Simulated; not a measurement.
Input file:

```
crystal:
  periodic: [false, false, false]
  atoms:
    - {symbol: Al, position_ang: [-1.183128, -1.228270, -0.924663]}
    - {symbol: C, position_ang: [0.990607, 0.079607, 1.220938]}
    - {symbol: Cl, position_ang: [-0.983422, -2.793702, -2.297978]}
    - {symbol: Cl, position_ang: [-2.641779, -1.465930, 0.559574]}
    - {symbol: C, position_ang: [-0.122703, 0.394650, -1.032094]}
    - {symbol: C, position_ang: [0.195455, 1.015881, 0.327797]}
    - {symbol: H, position_ang: [1.926958, -0.222146, 0.743016]}
    - {symbol: H, position_ang: [1.238317, 0.543811, 2.177874]}
    - {symbol: H, position_ang: [0.423321, -0.832051, 1.447684]}
    - {symbol: H, position_ang: [-0.668064, 1.104947, -1.666587]}
    - {symbol: H, position_ang: [0.799601, 0.160465, -1.576641]}
    - {symbol: H, position_ang: [0.758192, 1.945432, 0.186673]}
    - {symbol: H, position_ang: [-0.733255, 1.297204, 0.834309]}
basis:
  gaussian: {orbitals: def2-TZVPP}
hamiltonian: {xc: pbe0, dispersion: d4}
output: {orbitals: {seedname: orbitals}}
```

Command:

```sh
dft run in.yaml --threads 8 --pin off --events-out ev --progress --plain --max-ram 19148MiB
```

The product side of a reaction path; geometry: PBE0-D4/def2-TZVP.

All numbers below come from RKS PBE0-D4/def2-TZVPP.

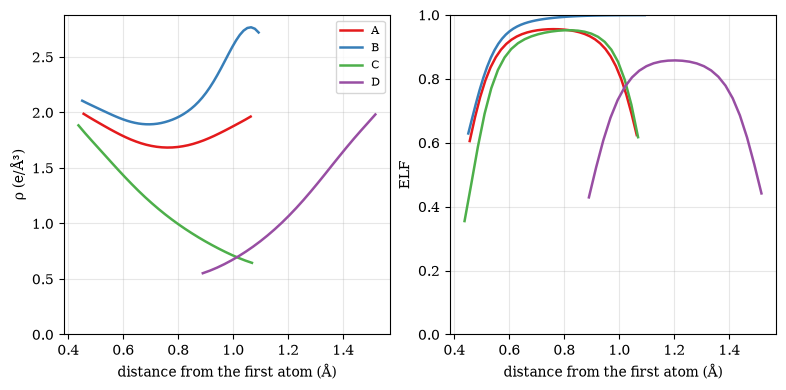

C₃H₇AlCl₂. Total electron density and ELF along straight lines between neighbouring atoms. The curves leave out the atomic cores.

> Which curve belongs to which contact (Al–Cl, C–Al, C–C and C–H)? The first atom named is at distance zero.

Curve A: C–C (1.52 Å): ρ is about 1.7 e/Å³ halfway; the ELF peaks at about 0.95 between the atoms; a shared electron pair. Curve B: C–H (1.09 Å): ρ at the midpoint is about 2 e/Å³; the ELF climbs to about 1 towards the hydrogen, as it does in any bond to H; a covalent bond by its length. Curve C: C–Al (1.94 Å): ρ at the midpoint is about 0.74 e/Å³; the ELF peaks at about 0.95 between the atoms (a shared but strongly polarised pair). Curve D: Al–Cl (2.09 Å): the density is about 0.75 e/Å³ at the midpoint; the ELF peaks at about 0.85 in the valence shell of Cl, 0.9 Å from its nucleus, and is about 0.80 at the midpoint.

Timing: the PBE0-D4/def2-TZVPP run behind this (13 atoms in its input) took 10 s (wall time) on 8 threads of Intel Xeon at 2.5 GHz. The host was shared, so the time is rough. The program was a development build.
